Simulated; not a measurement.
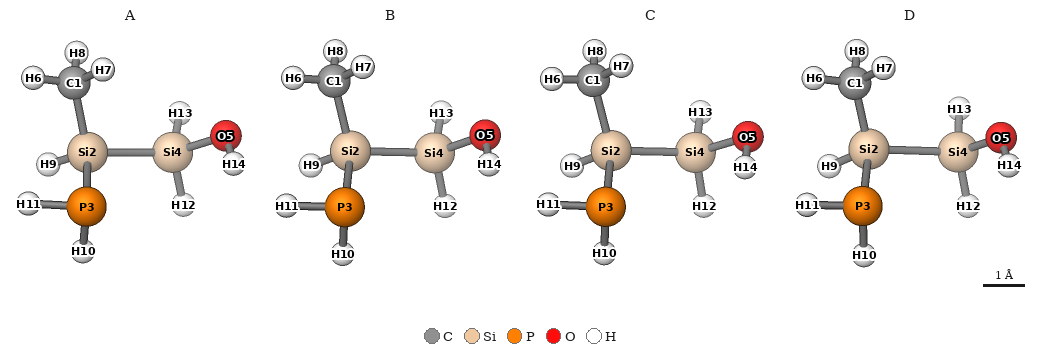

4 geometries from one relaxation of CH₉OPSi₂, in shuffled order. A ball-and-stick model, seen at a tilt.

The run prepares the start of a later molecular dynamics calculation, from a guessed geometry.

Method: RKS PBE-D4/STO-3G. Set-up: no spin polarisation; force threshold 0.02 eV/Å; at most 40 steps.

> Order the frames from highest to lowest energy.

D, A, B, C. They are steps 0, 1, 2, 6, at +20.4 kcal/mol, +7.61 kcal/mol, +1.54 kcal/mol relative to the last. The largest move after the best rigid fit is that of O5, 0.17 Å. Largest moves by element: O 0.17 Å, H 0.13 Å, P 0.11 Å, Si 0.08 Å, C 0.08 Å. Near-neighbour distances that change, for instance: Si2–Si4 2.395 → 2.277 Å, Si4–O5 1.628 → 1.742 Å, C1–Si2 1.780 → 1.890 Å, O5–H14 0.981 → 1.036 Å. Among the angles between lasting bonds that change: Si4–O5–H14 118.0° → 102.3°, H12–Si4–H13 114.4° → 107.3°, Si2–Si4–O5 108.4° → 115.3°. The energy falls by 20.4 kcal/mol in 6 geometry steps. The largest force component goes from 4 to 0.0071 eV/Å. The run took 32 s on 1 thread of Intel(R) Xeon(R) Platinum 8259CL CPU @ 2.50GHz (Skylake/Cascade Lake), on a shared host, peak memory 0.17 GiB.

Limits of the set-up: STO-3G is a minimal basis, so the numbers are rough.
